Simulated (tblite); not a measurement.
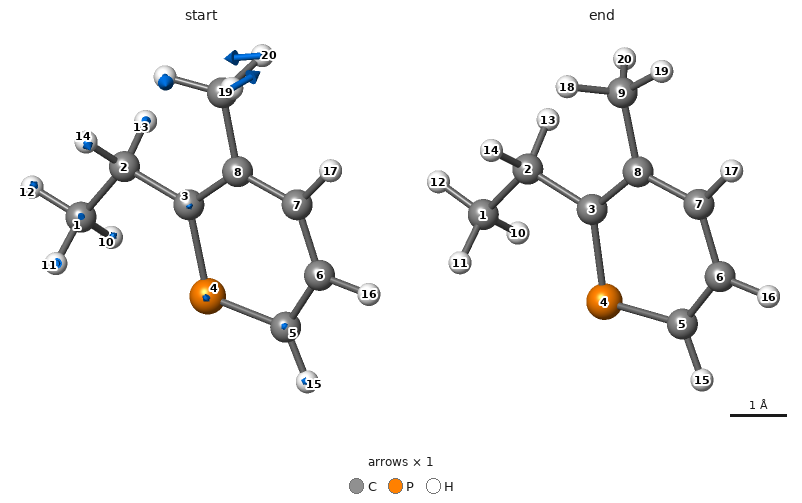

The structure of C8H11P before (left) and after (right) a relaxation, at one scale. The blue arrows give the displacements, at their true length.

Style: ball-and-stick. Shown at a tilt.

Level of theory: GFN2-xTB geometry optimisation, gas phase (tblite). 

Q: What changed between the two?

A: The largest move after the best rigid fit is that of H20, 0.81 Å. By element the largest moves are H 0.81 Å, P 0.13 Å, C 0.10 Å. Among the contacts that change: C7–C8 1.353 → 1.391 Å, C1–H11 1.119 → 1.088 Å, C6–C7 1.358 → 1.384 Å, C7–H17 1.105 → 1.082 Å. Among the angles between lasting bonds that change: P4–C5–C6 114.7° → 125.2°, C3–P4–C5 111.1° → 101.2°, P4–C3–C8 115.6° → 123.8°. Groups turn about C8–C9 by about 40°. The energy falls by 13.9 kcal/mol in 93 geometry steps.
